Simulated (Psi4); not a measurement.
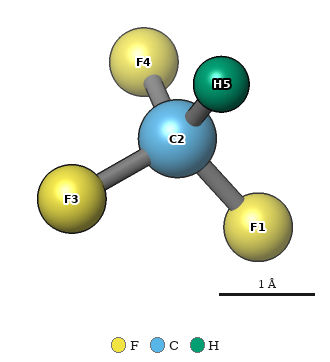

Figure 1. The input geometry (ball-and-stick view, seen at a tilt; atoms are numbered from 1 in the order of the input).

Geometry relaxation, with input and output: CHF₃ (part 1 of 4)

System: CHF₃.
Method: B3LYP/def2-SVP, RKS (Psi4 1.11).

The geometry comes from this level: MMFF94 from SMILES.

Input file (chf3.py):
```python
import psi4
from rdkit import Chem
from rdkit.Chem import AllChem

psi4.set_memory('1600 MB')
psi4.set_num_threads(1)
psi4.core.set_output_file('psi4.out', False)

rd = Chem.AddHs(Chem.MolFromSmiles('FC(F)F'))
AllChem.EmbedMolecule(rd, randomSeed=977)
AllChem.MMFFOptimizeMolecule(rd, maxIters=2000)
atoms = '\n'.join(Chem.MolToXYZBlock(rd).splitlines()[2:])
m = psi4.geometry('0 1\n' + atoms + '')

options = {'basis': 'def2-SVP', 'reference': 'rks', 'geom_maxiter': 60}
psi4.set_options(options)

e = psi4.optimize('B3LYP', molecule=m)
print(f'B3LYP energy: {e:.10f} Eh')
print(m.to_string(dtype='xyz', units='Angstrom'))
```

Run as:
```bash
python chf3.py
```

The program's output:
```
gradient() will perform analytic gradient computation.

   => Loading Basis Set <=

    Name: DEF2-SVP
    Role: ORBITAL
    Keyword: BASIS

         ---------------------------------------------------------
                                   SCF
                              RKS Reference
                        1 Threads,   1525 MiB Core
         ---------------------------------------------------------

  ==> Geometry <==

    Molecular point group: c1
    Full point group: C1

    Geometry (in Angstrom), charge = 0, multiplicity = 1:

       Center              X                  Y                   Z               Mass
    ------------   -----------------  -----------------  -----------------  -----------------
         F           -1.053860826430    -0.450929154523    -0.534488315488    18.998403162730
         C           -0.033869826430     0.345571845477    -0.149999315488    12.000000000000
         F            1.118888173570    -0.239810154523    -0.538718315488    18.998403162730
         F           -0.036645826430     0.401164845477     1.198899684512    18.998403162730
         H           -0.131734826430     1.344072845477    -0.583410315488     1.007825032230

  Running in c1 symmetry.

  Rotational constants: A =      0.33849  B =      0.33849  C =      0.18620 [cm^-1]
  Rotational constants: A =  10147.78866  B =  10147.78074  C =   5582.11054 [MHz]
  Nuclear repulsion =  132.387905242123338

  Charge       = 0
  Multiplicity = 1
  Electrons    = 34
  Nalpha       = 17
  Nbeta        = 17

  ==> Algorithm <==

  SCF Algorithm Type is DF.
  DIIS enabled.
  MOM disabled.
  Fractional occupation disabled.
  Guess Type is SAD.
  Energy threshold   = 1.00e-08
  Density threshold  = 1.00e-08
  Integral threshold = 1.00e-12

  ==> Primary Basis <==

  Basis Set: DEF2-SVP
    Blend: DEF2-SVP
    Number of shells: 27
    Number of basis functions: 61
    Number of Cartesian functions: 65
    Spherical Harmonics?: true
    Max angular momentum: 2

  ==> DFT Potential <==

   => LibXC <=

    Version 7.1.2

   => Composite Functional: B3LYP <=

    B3LYP Hyb-GGA Exchange-Correlation Functional

    Deriv               =              1
    GGA                 =           TRUE
    Meta                =          FALSE

    Exchange Hybrid     =           TRUE
    MP2 Hybrid          =          FALSE

   => Exchange Functionals <=

    0.0800   Slater exchange
    0.7200         Becke 88

   => Exact (HF) Exchange <=

    0.2000               HF

   => Correlation Functionals <=

    0.1900   Vosko, Wilk & Nusair (VWN5_RPA)
    0.8100   Lee, Yang & Parr

   => LibXC Density Thresholds  <==

    XC_HYB_GGA_XC_B3LYP:  1.00E-15

   => Molecular Quadrature <=

    Radial Scheme          =       TREUTLER
    Pruning Scheme         =           NONE
    Nuclear Scheme         =       TREUTLER

    Blocking Scheme        =         OCTREE
    BS radius alpha        =              1
    Pruning alpha          =              1
    Radial Points          =             75
    Spherical Points       =            302
    Total Points           =         108981
    Total Blocks           =            879
    Max Points             =            256
    Max Functions          =             60
    Weights Tolerance      =       1.00E-15

   => Loading Basis Set <=

    Name: (DEF2-SVP AUX)
    Role: JKFIT
    Keyword: DF_BASIS_SCF

  ==> Integral Setup <==

  DFHelper Memory: AOs need 0.011 GiB; user supplied 0.946 GiB.
  SCF_SUBTYPE=INCORE selected. In-core MEM_DF algorithm will be used.
  Using in-core AOs.

  ==> MemDFJK: Density-Fitted J/K Matrices <==

    J tasked:                   Yes
    K tasked:                   Yes
    wK tasked:                   No
    Memory [MiB]:               968
    Algorithm:                 Core
    Schwarz Cutoff:           1E-12
    Mask sparsity (%):       0.1612
    Fitting Condition:        1E-10

   => Auxiliary Basis Set <=

  Basis Set: (DEF2-SVP AUX)
    Blend: DEF2-UNIVERSAL-JKFIT
    Number of shells: 106
    Number of basis functions: 324
    Number of Cartesian functions: 388
    Spherical Harmonics?: true
    Max angular momentum: 4

  Cached 100.0% of DFT collocation blocks in 0.172 [GiB].

  Minimum eigenvalue in the overlap matrix is 1.6760122186E-02.
  Reciprocal condition number of the overlap matrix is 4.1286306101E-03.
    Using symmetric orthogonalization.

  ==> Pre-Iterations <==

  SCF Guess: Superposition of Atomic Densities via on-the-fly atomic UHF (no occupation information).

   -------------------------
    Irrep   Nso     Nmo
   -------------------------
     A         61      61
   -------------------------
    Total      61      61
   -------------------------

  ==> Iterations <==

                           Total Energy        Delta E     RMS |[F,P]|

   @DF-RKS iter SAD:  -337.68265903889716   -3.37683e+02   0.00000e+00
   @DF-RKS iter   1:  -337.91969380676125   -2.37035e-01   7.07281e-03 DIIS/ADIIS
   @DF-RKS iter   2:  -337.87517897962340    4.45148e-02   9.45108e-03 DIIS/ADIIS
   @DF-RKS iter   3:  -337.97499104019835   -9.98121e-02   6.47150e-04 DIIS/ADIIS
   @DF-RKS iter   4:  -337.97567144457224   -6.80404e-04   1.44939e-04 DIIS/ADIIS
   @DF-RKS iter   5:  -337.97570180982672   -3.03653e-05   1.21353e-05 DIIS
   @DF-RKS iter   6:  -337.97570198931891   -1.79492e-07   1.23646e-06 DIIS
   @DF-RKS iter   7:  -337.97570199117740   -1.85850e-09   1.68600e-07 DIIS
   @DF-RKS iter   8:  -337.97570199121543   -3.80282e-11   2.56487e-08 DIIS
   @DF-RKS iter   9:  -337.97570199121560   -1.70530e-13   2.06135e-08 DIIS
   @DF-RKS iter  10:  -337.97570199121645   -8.52651e-13   1.86636e-09 DIIS
  Energy and wave function converged.

  ==> Post-Iterations <==

   Electrons on quadrature grid:
      Ntotal   =   33.9999995163 ; deviation = -4.837e-07

    Orbital Energies [Eh]
    ---------------------

    Doubly Occupied:

       1A    -24.721821     2A    -24.721702     3A    -24.721698
       4A    -10.439144     5A     -1.295196     6A     -1.206257
       7A     -1.206256     8A     -0.712276     9A     -0.606914
      10A     -0.590160    11A     -0.590159    12A     -0.468433
      13A     -0.468431    14A     -0.433672    15A     -0.433671
      16A     -0.412629    17A     -0.402171

    Virtual:

      18A      0.071831    19A      0.131609    20A      0.131612
      21A      0.198623    22A      0.356730    23A      0.424860
      24A      0.424863    25A      0.543311    26A      0.582493
      27A      1.008403    28A      1.008405    29A      1.083902
      30A      1.083904    31A      1.119285    32A      1.307146
      33A      1.307154    34A      1.307698    35A      1.429126
      36A      1.482363    37A      1.482365    38A      1.670261
      39A      1.670264    40A      1.773111    41A      1.840516
      42A      1.840518    43A      1.887779    44A      2.047540
      45A      2.047543    46A      2.674525    47A      2.998141
      48A      3.028509    49A      3.028514    50A      3.038011
      51A      3.042379    52A      3.042382    53A      3.044976
      54A      3.173165    55A      3.173167    56A      3.388691
      57A      3.498285    58A      3.498286    59A      3.638398
      60A      3.812985    61A      3.812989

    Final Occupation by Irrep:
              A
    DOCC [    17 ]
    NA   [    17 ]
    NB   [    17 ]

  @DF-RKS Final Energy:  -337.97570199121645

   => Energetics <=

    Nuclear Repulsion Energy =            132.3879052421233382
    One-Electron Energy =                -732.3198779932361049
    Two-Electron Energy =                 292.0002604073894759
    DFT Exchange-Correlation Energy =     -30.0439896474931842
    Empirical Dispersion Energy =           0.0000000000000000
    VV10 Nonlocal Energy =                  0.0000000000000000
    Total Energy =                       -337.9757019912164537

Computation Completed

Properties will be evaluated at   0.000000,   0.000000,   0.000000 [a0]

Properties computed using the SCF density matrix

 Multipole Moments:

 ------------------------------------------------------------------------------------
     Multipole            Electronic (a.u.)      Nuclear  (a.u.)        Total (a.u.)
 ------------------------------------------------------------------------------------

 L = 1.  Multiply by 2.5417464519 to convert [e a0] to [Debye]
 Dipole X            :          0.0926015           -0.1502712           -0.0576697
 Dipole Y            :         -0.9447999            1.5331986            0.5883986
 Dipole Z            :          0.4101001           -0.6655024           -0.2554024
 Magnitude           :                                                    0.6440257

 ------------------------------------------------------------------------------------

	total time  =          5 seconds =       0.08 minutes

         ------------------------------------------------------------
                                   SCF GRAD
         ------------------------------------------------------------

  ==> Geometry <==

    Molecular point group: c1
    Full point group: C1

    Geometry (in Angstrom), charge = 0, multiplicity = 1:

       Center              X                  Y                   Z               Mass
    ------------   -----------------  -----------------  -----------------  -----------------
         F           -1.053860826430    -0.450929154523    -0.534488315488    18.998403162730
         C           -0.033869826430     0.345571845477    -0.149999315488    12.000000000000
         F            1.118888173570    -0.239810154523    -0.538718315488    18.998403162730
         F           -0.036645826430     0.401164845477     1.198899684512    18.998403162730
         H           -0.131734826430     1.344072845477    -0.583410315488     1.007825032230

  Nuclear repulsion =  132.387905242123338

  ==> Basis Set <==

  Basis Set: DEF2-SVP
    Blend: DEF2-SVP
    Number of shells: 27
    Number of basis functions: 61
    Number of Cartesian functions: 65
    Spherical Harmonics?: true
    Max angular momentum: 2

  ==> DFJKGrad: Density-Fitted SCF Gradients <==

    Gradient:                    1
    J tasked:                  Yes
    K tasked:                  Yes
    wK tasked:                  No
    Integrals threads:           1
    Memory [MiB]:             1144
    Schwarz Cutoff:          1E-12
    Fitting Condition:       1E-10

   => Auxiliary Basis Set <=

  Basis Set: (DEF2-SVP AUX)
    Blend: DEF2-UNIVERSAL-JKFIT
    Number of shells: 106
    Number of basis functions: 324
    Number of Cartesian functions: 388
    Spherical Harmonics?: true
    Max angular momentum: 4

   => Molecular Quadrature <=

    Radial Scheme          =       TREUTLER
    Pruning Scheme         =           NONE
    Nuclear Scheme         =       TREUTLER

    Blocking Scheme        =         OCTREE
    BS radius alpha        =              1
    Pruning alpha          =              1
    Radial Points          =             75
    Spherical Points       =            302
    Total Points           =         108981
    Total Blocks           =            879
    Max Points             =            256
    Max Functions          =             60
    Weights Tolerance      =       1.00E-15

  -Total Gradient:
     Atom            X                  Y                   Z
    ------   -----------------  -----------------  -----------------
       1       -0.008818051123    -0.009998137355    -0.002370856259
       2       -0.002520505040     0.025757706545    -0.011180521767
       3        0.010528409807    -0.008083707696    -0.002201674404
       4        0.000165099921    -0.002369806621     0.013331804048
       5        0.000518259678    -0.005290086740     0.002296494396

	total time  =          0 seconds =       0.00 minutes

    			-----------------------------------------

    			 OPTKING 3.0: for geometry optimizations

    			        with contributions from

    			-----------------------------------------

	                            ===> Fragment 1 <==

	 Z (Atomic Numbers)          Masses                          Geom
	       9.000000            18.998403         -1.99150834 -0.85213260 -1.01003653
	       6.000000            12.000000         -0.06400470  0.65303614 -0.28345763
	       9.000000            18.998403          2.11439221 -0.45317551 -1.01803008
	       9.000000            18.998403         -0.06925058  0.75809169  2.26559206
	       1.000000             1.007825         -0.24894274  2.53992957 -1.10248572

	 - Coordinate -           - BOHR/RAD -       - ANG/DEG -
	 R(1,2)           =         2.551219           1.350047
	 R(2,3)           =         2.551218           1.350047
	 R(2,4)           =         2.551219           1.350047
	 R(2,5)           =         2.065279           1.092898
	 B(1,2,3)         =         1.883147         107.896398
	 B(1,2,4)         =         1.883146         107.896324
	 B(1,2,5)         =         1.937377         111.003524
	 B(3,2,4)         =         1.883147         107.896355
	 B(3,2,5)         =         1.937377         111.003544
	 B(4,2,5)         =         1.937379         111.003630
	 O(1,2,3,4)       =         1.021422          58.523173
	 O(1,2,3,5)       =        -0.941574         -53.948196
	 O(1,2,4,5)       =         0.941574          53.948225
	 O(3,2,1,4)       =        -1.021422         -58.523157
	 O(3,2,1,5)       =         0.941573          53.948186
	 O(3,2,4,5)       =        -0.941573         -53.948174
	 O(4,2,1,3)       =         1.021422          58.523196
	 O(4,2,1,5)       =        -0.941573         -53.948169
	 O(4,2,3,5)       =         0.941572          53.948128
	 O(5,2,1,3)       =        -0.915956         -52.480434
	 O(5,2,1,4)       =         0.915956          52.480387
	 O(5,2,3,4)       =        -0.915955         -52.480351

	        --- Internal Coordinate Step in ANG or DEG, aJ/ANG or AJ/DEG ---
	-------------------------------------------------------------------------------
	           Coordinate      Previous         Force          Change          New
	           ----------      --------        ------          ------        ------
	               R(1,2)       1.35005       -0.10887       -0.01268       1.33736
	               R(2,3)       1.35005       -0.10829       -0.01262       1.33743
	               R(2,4)       1.35005       -0.10913       -0.01271       1.33733
	               R(2,5)       1.09290        0.04783        0.00888       1.10178
	             B(1,2,3)     107.89640        0.00006        0.55454     108.45094
	             B(1,2,4)     107.89632        0.00005        0.52044     108.41677
	             B(1,2,5)     111.00352       -0.00005       -0.51179     110.49174
	             B(3,2,4)     107.89635        0.00006        0.53552     108.43188
	             B(3,2,5)     111.00354       -0.00005       -0.51886     110.48468
	             B(4,2,5)     111.00363       -0.00005       -0.50914     110.49449
	           O(1,2,3,4)      58.52317       -0.00013       -1.25973      57.26344
	           O(1,2,3,5)     -53.94820       -0.00003       -0.25208     -54.20027
	           O(1,2,4,5)      53.94822        0.00003        0.28114      54.22936
	           O(3,2,1,4)     -58.52316        0.00013        1.26754     -57.25562
	           O(3,2,1,5)      53.94819        0.00003        0.25575      54.20393
	           O(3,2,4,5)     -53.94817       -0.00003       -0.27340     -54.22158
	           O(4,2,1,3)      58.52320       -0.00013       -1.24986      57.27333
	           O(4,2,1,5)     -53.94817       -0.00003       -0.27977     -54.22794
	           O(4,2,3,5)      53.94813        0.00003        0.26836      54.21649
	           O(5,2,1,3)     -52.48043       -0.00008       -0.74072     -53.22115
	           O(5,2,1,4)      52.48039        0.00008        0.74867      53.22906
	           O(5,2,3,4)     -52.48035       -0.00008       -0.74794     -53.22829
	-------------------------------------------------------------------------------

	                                 ==> Convergence Check <==

	Measures of convergence in internal coordinates in au.

	Criteria marked as inactive (o), active & met (*), and active & unmet ( ).

	----------------------------------------------------------------------------------------------~
	   Step    Total Energy     Delta E     Max Force     RMS Force      Max Disp      RMS Disp   ~
	----------------------------------------------------------------------------------------------~
	  Convergence Criteria     1.00e-06 *    3.00e-04 *             o    1.20e-03 *             o~
	----------------------------------------------------------------------------------------------~
	     1    -337.97570199   -3.38e+02      1.32e-02      5.10e-03 o    2.40e-02      1.45e-02 o  ~
	----------------------------------------------------------------------------------------------

Next Geometry in Ang
	Fragment 1 (Ang)

	    F  -1.0479867986  -0.4446014155  -0.5326353033
	    C  -0.0328510939   0.3352993510  -0.1455966024
	    F   1.1119617526  -0.2347228302  -0.5370055357
	    F  -0.0368679640   0.4021844968   1.1900577257
	    H  -0.1314790282   1.3419106253  -0.5825368617

    Structure for next step:
    Molecular point group: c1
    Full point group: C1

    Geometry (in Angstrom), charge = 0, multiplicity = 1:

    F           -1.047819213588    -0.446184070467    -0.531970676437
    C           -0.032683508917     0.333716696052    -0.144931975480
    F            1.112129337582    -0.236305485123    -0.536340908778
    F           -0.036700379007     0.400601841834     1.190722352566
    H           -0.131311443190     1.340327970369    -0.581872234853

gradient() will perform analytic gradient computation.

  ==> Geometry <==

    Molecular point group: c1
    Full point group: C1

    Geometry (in Angstrom), charge = 0, multiplicity = 1:
```

Run time: the Psi4 run behind this (5 atoms in its input) took 21 s of wall time on one thread of Intel Xeon Platinum 8259CL (Skylake/Cascade Lake). The host was shared with other jobs, which can slow a run.
